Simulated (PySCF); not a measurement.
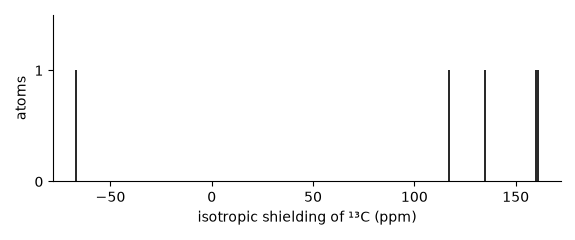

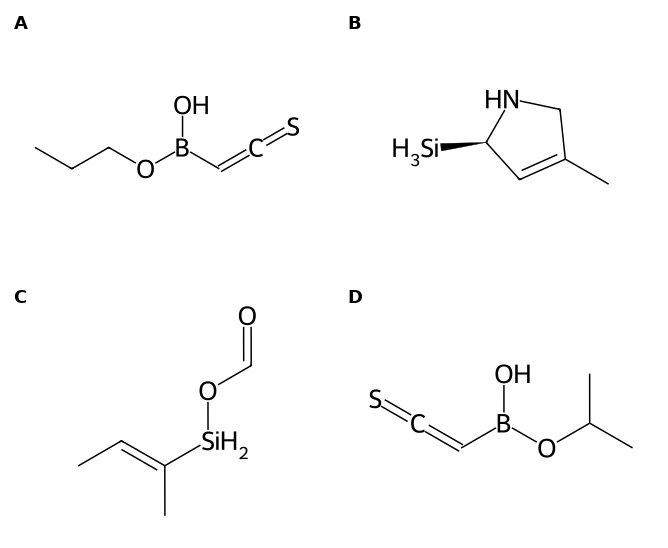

The sticks are computed shieldings of one of the molecules, for one fixed geometry (GFN2-xTB) with near-equal lines merged to their mean. Low shielding means a high chemical shift. Method: GIAO PBE0/pcSseg-1 NMR shielding, non-relativistic, gas phase (PySCF 2.14.0).

Match the spectrum to a structure.

Answer. D, `CC(C)OB(O)C=C=S`. Its 5 C atoms give lines at −66.9, 117.0, 135.1, 160.2, 160.8 ppm.

The geometry is semi-empirical. Around B, Si such bond lengths and angles can be off by a tenth of an ångström or more and by several degrees, and values that hang on the shape move with them.

Timing: 4 timed runs behind this (PBE0/pcSseg-1 NMR shielding; inputs of 18 atoms) took 23 to 42 s of wall time each, on one thread of Arm Neoverse V2. The hosts were shared with other jobs.
